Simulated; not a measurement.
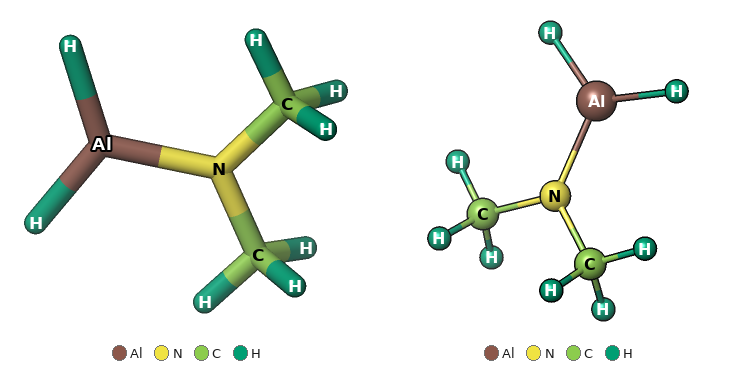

The picture comes from a calculation with the program.

The same structure drawn twice, from different directions.

Q: Count the atoms of each element.

A: C₂H₈AlN, 12 atoms: 2 carbon, 8 hydrogen, 1 aluminium and 1 nitrogen.

Q: How many sets of symmetry-equivalent atoms are there?

A: 6: 1 Al, 1 N, 2 C, 2 H, 2 H, 4 H.

Q: What is the point group of this geometry?

A: C2v.

Timing: the PBE0-D4/def2-TZVP relaxation behind this (12 atoms in its input) needed 14 s (wall time) on 4 threads of Arm Neoverse V1. The host was shared with other jobs. The program was a development build.
